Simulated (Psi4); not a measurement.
# How methods differ on C2H7N (SMILES CCN)

C2H7N: 10 atoms, total charge 0, spin state singlet. SMILES: `CCN`. The shape was relaxed beforehand at PBE0/def2-TZVP. This is one conformer, not always the lowest.

```xyz
10

C    -0.8067    0.4957   -0.5390
C     0.0677   -0.6387   -0.0268
N     1.1723   -0.2463    0.8333
H    -1.6131    0.1230   -1.1776
H    -0.2186    1.2086   -1.1246
H    -1.2632    1.0427    0.2913
H     0.4850   -1.1927   -0.8736
H    -0.5469   -1.3561    0.5261
H     0.8254    0.2458    1.6484
H     1.7849    0.3977    0.3468
```

Each level gives the HOMO–LUMO gap (eV). The values are calculated.

| level | kind | program | value (eV) | CPU time |
| --- | --- | --- | --- | --- |
| PBE-D4/def2-TZVPP (density fitting) | GGA | Psi4 | 5.61 | 2.6 min |
| r2SCAN-D4/def2-TZVPP (density fitting) | meta-GGA | Psi4 | 6.72 | 7.1 min |
| B3LYP-D4/def2-TZVPP (density fitting) | global hybrid | Psi4 | 7.32 | 2.8 min |
| PBE0-D4/def2-TZVPP (density fitting) | global hybrid | Psi4 | 7.91 | 98 s |
| wB97M-V/def2-TZVPP (density fitting) | range-separated hybrid | Psi4 | 11.75 | 4.8 min |

The values span 5.61 to 11.75 eV. Orbital gaps aren't excitation energies; they tend to grow with the share of exact exchange. Times are those of the runs behind each value, whatever else they computed, on shared processors: orders of magnitude only.

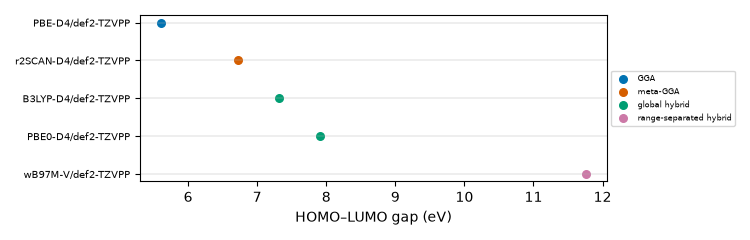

The values of the table, level by level.
